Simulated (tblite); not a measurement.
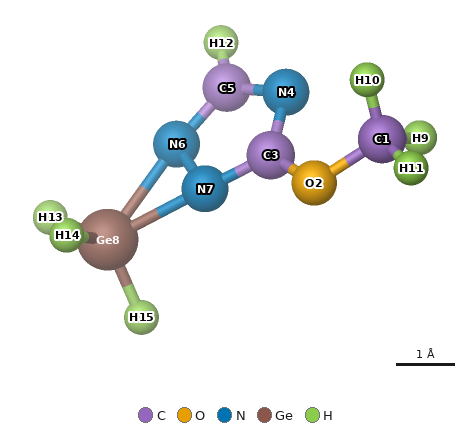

**Figure 1.** The structure as given in the input (ball-and-stick view, seen at a tilt; atoms are numbered from 1 in the order of the input). Sticks mark near contacts. Bond lengths as drawn: C–H 1.07 to 1.09 Å, C–N 1.32 to 1.33 Å, C–O 1.32 to 1.42 Å, Ge–H 1.50 to 1.52 Å, Ge–N 1.97 to 2.09 Å and N–N 1.37 Å.

# Saddle-point search, with input and output: C₃H₇GeN₃O

The run: saddle-point search of C₃H₇GeN₃O. Method and program: GFN2-xTB saddle search (eigenvector following) and harmonic vibrations, gas phase (tblite 0.8.0).

Input:
```
{"job": {"xc": "GFN2-xTB", "basis": "xTB", "kind": "saddle"}, "charge": 0, "multiplicity": 1}
C      2.860648    -0.076883     0.002309
O      1.618109    -0.750917    -0.118410
C      0.557951     0.032951     0.006117
N      0.581072     1.345445     0.222624
C     -0.702560     1.686951     0.274340
N     -1.504121     0.658647     0.102315
N     -0.685082    -0.430246    -0.074420
Ge    -2.524159    -1.138338    -0.201270
H      2.964789     0.681517    -0.776841
H      2.941037     0.410056     0.976666
H      3.627798    -0.840109    -0.105800
H     -1.038159     2.690545     0.440081
H     -3.853374    -0.417331    -0.090615
H     -2.432919    -2.129818     0.924374
H     -2.411031    -1.722472    -1.581469
```

The first line tells a small driver script what to run in tblite; the rest is the geometry in Å.

Run as:
```bash
OMP_NUM_THREADS=1 python <driver script> task.json out
```

Output:
```
step      E/eV     max force
  0    -673.52457   0.0508
  1    -673.52627   0.0071
  2    -673.52630   0.0017
  3    -673.51369   0.4802
  4    -673.54546   0.1381
  5    -673.55266   0.1333
  6    -673.55886   0.0683
  7    -673.56110   0.0693
  8    -673.56168   0.0326
  9    -673.56185   0.0036
lowest wavenumbers (cm-1): -204.2 60.3 104.6 128.1 136.1 220.0
```

Trajectory as extended XYZ (Å, eV, eV/Å), 10 frames, from step=0 to step=9:
```
15
Properties=species:S:1:pos:R:3:forces:R:3 step=0 energy=-673.52457
C     2.8606   -0.0769    0.0023   -0.0030  -0.0040  -0.0010
O     1.6181   -0.7509   -0.1184   -0.0030  -0.0050   0.0010
C     0.5580    0.0330    0.0061    0.0130   0.0170   0.0030
N     0.5811    1.3454    0.2226   -0.0160  -0.0030   0.0000
C    -0.7026    1.6870    0.2743    0.0090   0.0100   0.0070
N    -1.5041    0.6586    0.1023   -0.0100  -0.0250  -0.0050
N    -0.6851   -0.4302   -0.0744   -0.0010  -0.0100   0.0000
Ge   -2.5242   -1.1383   -0.2013   -0.0090   0.0280   0.0070
H     2.9648    0.6815   -0.7768   -0.0050  -0.0060  -0.0010
H     2.9410    0.4101    0.9767   -0.0010  -0.0070  -0.0010
H     3.6278   -0.8401   -0.1058   -0.0060  -0.0120  -0.0030
H    -1.0382    2.6905    0.4401   -0.0250  -0.0120  -0.0050
H    -3.8534   -0.4173   -0.0906   -0.0220   0.0170  -0.0060
H    -2.4329   -2.1298    0.9244    0.0470   0.0070  -0.0180
H    -2.4110   -1.7225   -1.5815    0.0320   0.0050   0.0230
15
Properties=species:S:1:pos:R:3:forces:R:3 step=1 energy=-673.52627
C     2.8575   -0.0883    0.0009    0.0020  -0.0030   0.0020
O     1.6064   -0.7456   -0.1145    0.0030   0.0030   0.0010
C     0.5525    0.0463    0.0102    0.0010  -0.0010   0.0000
N     0.5733    1.3588    0.2258   -0.0010   0.0000   0.0000
C    -0.7117    1.6975    0.2753    0.0000   0.0010   0.0000
N    -1.5112    0.6677    0.1026    0.0000   0.0000   0.0000
N    -0.6893   -0.4186   -0.0720    0.0000   0.0010   0.0000
Ge   -2.5165   -1.1378   -0.2009   -0.0010  -0.0020   0.0000
H     2.9644    0.6747   -0.7732    0.0000  -0.0010   0.0010
H     2.9535    0.3883    0.9791   -0.0010  -0.0030  -0.0050
H     3.6125   -0.8621   -0.1209   -0.0050   0.0050   0.0010
H    -1.0549    2.6990    0.4379    0.0000  -0.0010   0.0000
H    -3.8533   -0.4275   -0.0985    0.0010   0.0000  -0.0010
H    -2.4011   -2.1257    0.9243   -0.0010   0.0010  -0.0010
H    -2.3821   -1.7266   -1.5761    0.0000   0.0000   0.0020
15
Properties=species:S:1:pos:R:3:forces:R:3 step=2 energy=-673.52630
C     2.8577   -0.0882   -0.0002    0.0000   0.0000   0.0000
O     1.6065   -0.7451   -0.1158    0.0000   0.0000   0.0000
C     0.5526    0.0466    0.0100    0.0000   0.0000   0.0000
N     0.5731    1.3590    0.2266    0.0000   0.0000   0.0000
C    -0.7119    1.6972    0.2774    0.0000   0.0000   0.0000
N    -1.5112    0.6672    0.1049    0.0000   0.0000   0.0010
N    -0.6891   -0.4187   -0.0713    0.0000   0.0000   0.0000
Ge   -2.5165   -1.1377   -0.2015    0.0000   0.0000  -0.0010
H     2.9650    0.6748   -0.7742    0.0000   0.0000   0.0000
H     2.9536    0.3880    0.9779    0.0000   0.0000   0.0000
H     3.6123   -0.8621   -0.1220    0.0000   0.0000   0.0000
H    -1.0553    2.6984    0.4409    0.0000   0.0000   0.0010
H    -3.8532   -0.4265   -0.1051    0.0000   0.0000  -0.0010
H    -2.4038   -2.1217    0.9269   -0.0010   0.0010   0.0010
H    -2.3795   -1.7310   -1.5745    0.0000  -0.0010   0.0010
15
Properties=species:S:1:pos:R:3:forces:R:3 step=3 energy=-673.51369
C     2.8597   -0.0849   -0.0061    0.0030   0.0050  -0.0060
O     1.6093   -0.7416   -0.1306    0.0010   0.0050  -0.0200
C     0.5542    0.0473    0.0021    0.0000   0.0120  -0.0020
N     0.5718    1.3590    0.2245    0.0160  -0.0090  -0.0030
C    -0.7139    1.6910    0.2950   -0.0290  -0.0250   0.0120
N    -1.5108    0.6568    0.1337    0.0370   0.0260   0.0210
N    -0.6860   -0.4234   -0.0644   -0.0740   0.0000   0.0130
Ge   -2.5178   -1.1353   -0.2058   -0.1290  -0.2570   0.0030
H     2.9707    0.6816   -0.7762    0.0000   0.0000   0.0000
H     2.9507    0.3869    0.9747   -0.0010  -0.0010  -0.0010
H     3.6150   -0.8581   -0.1277    0.0000   0.0000  -0.0010
H    -1.0598    2.6901    0.4664    0.0020  -0.0010   0.0030
H    -3.8522   -0.3753   -0.4302    0.3270  -0.2010   0.0280
H    -2.5282   -1.8743    1.1409   -0.0430   0.2250  -0.4220
H    -2.2596   -2.0270   -1.4439   -0.1100   0.2200   0.3730
15
Properties=species:S:1:pos:R:3:forces:R:3 step=4 energy=-673.54546
C     2.8668   -0.0729   -0.0270    0.0110   0.0070  -0.0020
O     1.6218   -0.7401   -0.1496   -0.0090   0.0100  -0.0080
C     0.5600    0.0362    0.0047   -0.0110   0.0020   0.0020
N     0.5690    1.3481    0.2306   -0.0110  -0.0060   0.0030
C    -0.7181    1.6669    0.3285   -0.0070  -0.0180   0.0040
N    -1.5064    0.6232    0.1860    0.0330   0.0180   0.0060
N    -0.6761   -0.4490   -0.0318   -0.0210   0.0010   0.0070
Ge   -2.5283   -1.1223   -0.2148   -0.0330  -0.0670  -0.0070
H     2.9856    0.6695   -0.8200    0.0000  -0.0090   0.0120
H     2.9407    0.4307    0.9400    0.0000  -0.0120  -0.0230
H     3.6279   -0.8462   -0.1128   -0.0120   0.0170  -0.0050
H    -1.0712    2.6624    0.5060    0.0020  -0.0030   0.0090
H    -3.8172   -0.3609   -0.5203    0.1190  -0.0620   0.0020
H    -2.6000   -1.8071    1.1229   -0.0280   0.0660  -0.1180
H    -2.2513   -2.0457   -1.3898   -0.0320   0.0570   0.1160
15
Properties=species:S:1:pos:R:3:forces:R:3 step=5 energy=-673.55266
C     2.8726   -0.0633   -0.0421   -0.0170  -0.0050  -0.0090
O     1.6316   -0.7388   -0.1620   -0.0170   0.0090  -0.0050
C     0.5648    0.0272    0.0092   -0.0170  -0.0030   0.0060
N     0.5670    1.3400    0.2341   -0.0200  -0.0080   0.0050
C    -0.7208    1.6490    0.3488   -0.0030  -0.0180   0.0010
N    -1.5019    0.5976    0.2218    0.0360   0.0270  -0.0030
N    -0.6672   -0.4693   -0.0054   -0.0020   0.0030   0.0060
Ge   -2.5357   -1.1113   -0.2198   -0.0440  -0.0610   0.0030
H     2.9763    0.6942   -0.8211   -0.0030   0.0160  -0.0190
H     2.9537    0.4219    0.9320    0.0010   0.0100   0.0200
H     3.6385   -0.8271   -0.1508    0.0130  -0.0160  -0.0100
H    -1.0797    2.6420    0.5287    0.0020  -0.0040   0.0110
H    -3.7936   -0.3392   -0.6150    0.1190  -0.0590   0.0110
H    -2.6695   -1.7413    1.1375   -0.0190   0.0530  -0.1120
H    -2.2330   -2.0888   -1.3434   -0.0300   0.0540   0.0940
15
Properties=species:S:1:pos:R:3:forces:R:3 step=6 energy=-673.55886
C     2.8795   -0.0504   -0.0606   -0.0070   0.0080  -0.0080
O     1.6446   -0.7420   -0.1540    0.0130   0.0130  -0.0010
C     0.5715    0.0124    0.0277    0.0130   0.0030   0.0040
N     0.5646    1.3259    0.2531    0.0130  -0.0020   0.0010
C    -0.7238    1.6249    0.3718   -0.0060   0.0030   0.0010
N    -1.4953    0.5660    0.2492   -0.0080   0.0070  -0.0050
N    -0.6544   -0.4959    0.0209   -0.0080  -0.0010   0.0060
Ge   -2.5468   -1.0960   -0.2275   -0.0310  -0.0160   0.0090
H     2.9608    0.7019   -0.8494   -0.0040  -0.0170   0.0180
H     2.9710    0.4456    0.9086   -0.0030  -0.0080  -0.0170
H     3.6532   -0.8068   -0.1752   -0.0100   0.0100  -0.0070
H    -1.0907    2.6144    0.5552    0.0010  -0.0050   0.0060
H    -3.7623   -0.3133   -0.7054    0.0620  -0.0280   0.0060
H    -2.7461   -1.6771    1.1364   -0.0150   0.0150  -0.0460
H    -2.2225   -2.1168   -1.2983   -0.0110   0.0180   0.0320
15
Properties=species:S:1:pos:R:3:forces:R:3 step=7 energy=-673.56110
C     2.8855   -0.0389   -0.0756   -0.0040  -0.0050  -0.0240
O     1.6572   -0.7471   -0.1323    0.0380   0.0020  -0.0070
C     0.5786   -0.0024    0.0551   -0.0230  -0.0150   0.0080
N     0.5638    1.3156    0.2585   -0.0300  -0.0240  -0.0020
C    -0.7258    1.6063    0.3792   -0.0200  -0.0250  -0.0050
N    -1.4896    0.5372    0.2829    0.0110   0.0360  -0.0020
N    -0.6427   -0.5235    0.0710    0.0630   0.0240  -0.0050
Ge   -2.5575   -1.0829   -0.2306   -0.0420   0.0100   0.0260
H     2.9225    0.7329   -0.8496   -0.0060  -0.0330   0.0370
H     3.0100    0.4346    0.9009    0.0030   0.0040  -0.0140
H     3.6664   -0.7801   -0.2403   -0.0420   0.0230   0.0030
H    -1.0999    2.5953    0.5493   -0.0050   0.0010   0.0020
H    -3.7290   -0.2866   -0.7902    0.0570  -0.0320   0.0230
H    -2.8325   -1.6322    1.1333    0.0030   0.0170  -0.0530
H    -2.2039   -2.1353   -1.2591   -0.0050   0.0150   0.0130
15
Properties=species:S:1:pos:R:3:forces:R:3 step=8 energy=-673.56168
C     2.8834   -0.0387   -0.0793   -0.0160   0.0040   0.0010
O     1.6567   -0.7499   -0.1196    0.0310   0.0100   0.0010
C     0.5781   -0.0048    0.0658    0.0190   0.0090  -0.0060
N     0.5630    1.3132    0.2685    0.0190   0.0080  -0.0020
C    -0.7264    1.6055    0.3828   -0.0010   0.0130   0.0020
N    -1.4898    0.5380    0.2828   -0.0220  -0.0210   0.0050
N    -0.6423   -0.5238    0.0754   -0.0210  -0.0080   0.0020
Ge   -2.5556   -1.0819   -0.2328    0.0190   0.0020   0.0020
H     2.9116    0.7261   -0.8593   -0.0040  -0.0100   0.0120
H     3.0178    0.4443    0.8913   -0.0070  -0.0050  -0.0110
H     3.6622   -0.7795   -0.2454    0.0000  -0.0050  -0.0020
H    -1.1011    2.5947    0.5507    0.0010   0.0010   0.0010
H    -3.7147   -0.2848   -0.7973   -0.0120   0.0080  -0.0120
H    -2.8404   -1.6299    1.1240   -0.0050  -0.0040   0.0170
H    -2.1994   -2.1358   -1.2554    0.0020  -0.0030  -0.0080
15
Properties=species:S:1:pos:R:3:forces:R:3 step=9 energy=-673.56185
C     2.8832   -0.0372   -0.0837    0.0000   0.0000   0.0000
O     1.6586   -0.7509   -0.1157    0.0010   0.0000   0.0000
C     0.5792   -0.0071    0.0715   -0.0020   0.0000   0.0010
N     0.5620    1.3124    0.2653   -0.0020  -0.0020   0.0000
C    -0.7277    1.6019    0.3853   -0.0010  -0.0020   0.0000
N    -1.4891    0.5312    0.2992    0.0020   0.0030   0.0000
N    -0.6400   -0.5301    0.0942    0.0030   0.0020   0.0000
Ge   -2.5550   -1.0791   -0.2330   -0.0010   0.0000   0.0010
H     2.9047    0.7265   -0.8643    0.0000   0.0000   0.0000
H     3.0216    0.4473    0.8852    0.0000   0.0000   0.0000
H     3.6626   -0.7767   -0.2537    0.0000   0.0000   0.0000
H    -1.1039    2.5914    0.5489    0.0000   0.0000   0.0000
H    -3.7040   -0.2777   -0.8164    0.0010  -0.0010   0.0010
H    -2.8591   -1.6246    1.1218    0.0010   0.0000  -0.0020
H    -2.1899   -2.1346   -1.2521    0.0000   0.0000   0.0000
```

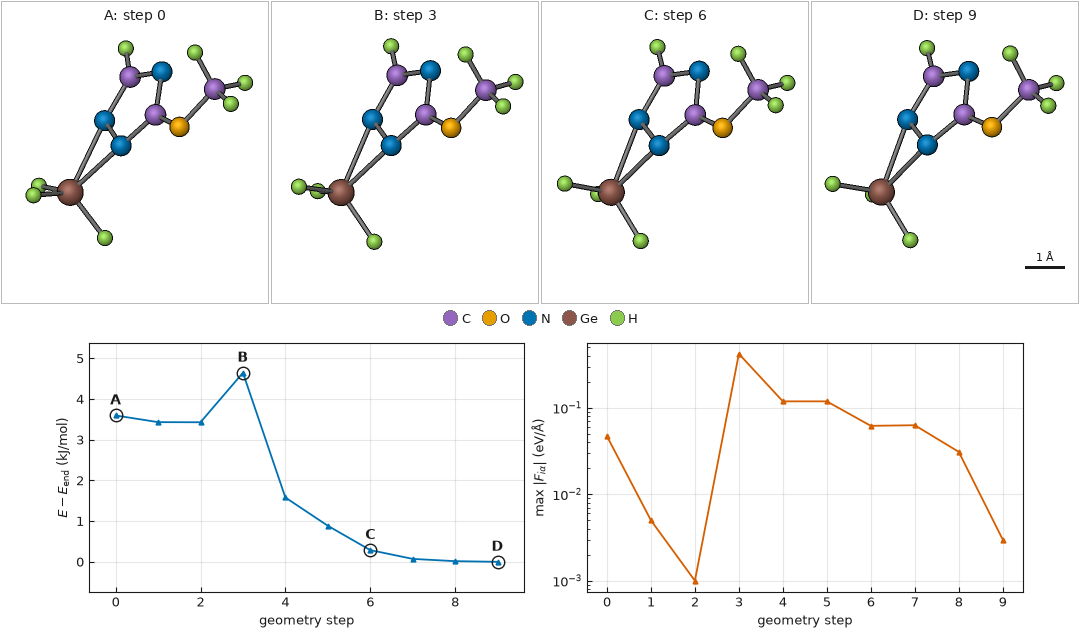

**Figure 2.** Frames of the saddle-point search (ball-and-stick view, seen at a tilt) above the curves, on which the letters mark them (steps are counted from 0).

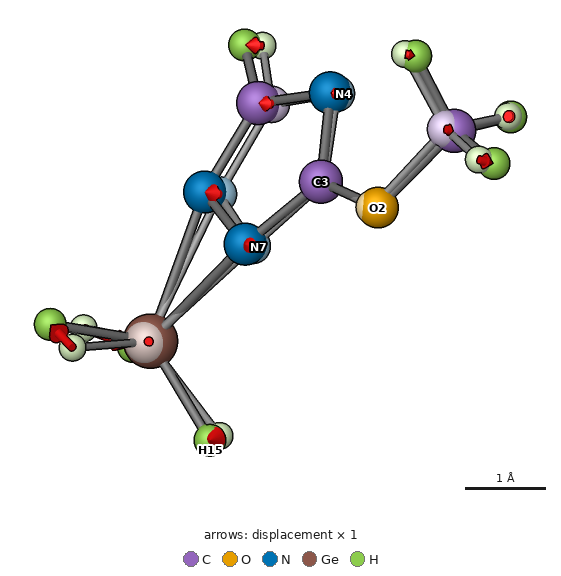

**Figure 3.** Start (faint) and end (solid) with the displacements as red arrows, at true length (ball-and-stick view, seen at a tilt). The two geometries are laid on each other by the best rigid fit. The atom that moves furthest after the best rigid fit is H13 (0.74 Å). By element the largest moves are H 0.74 Å, N 0.27 Å, C 0.21 Å, Ge 0.09 Å, O 0.06 Å. Distances before and after: N6–Ge8 2.088 → 2.003 Å, N7–Ge8 1.975 → 2.019 Å, Ge8–H14 1.503 → 1.492 Å, Ge8–H15 1.503 → 1.512 Å. Among the angles that change: N6–Ge8–H14 115.4° → 99.3°, N6–Ge8–H15 115.5° → 127.7°, C3–N7–Ge8 179.3° → 167.4°. After 9 geometry steps the energy has fallen by 3.60 kJ/mol. Largest force component: 0.047 eV/Å at the start, 0.003 eV/Å at the end. (Atoms are counted from 1 in the order of the input.)

Results in brief:

| quantity | value |
| --- | --- |
| outcome | converged |
| total energy | −673.5619 eV |
| point group | C1 |
| hardware | 1 CPU thread, shared host |
| wall time | 5.8 s |
| peak memory | 0.19 GiB |

Hardware used: one thread of Arm Neoverse N1. The machine was shared with other jobs.
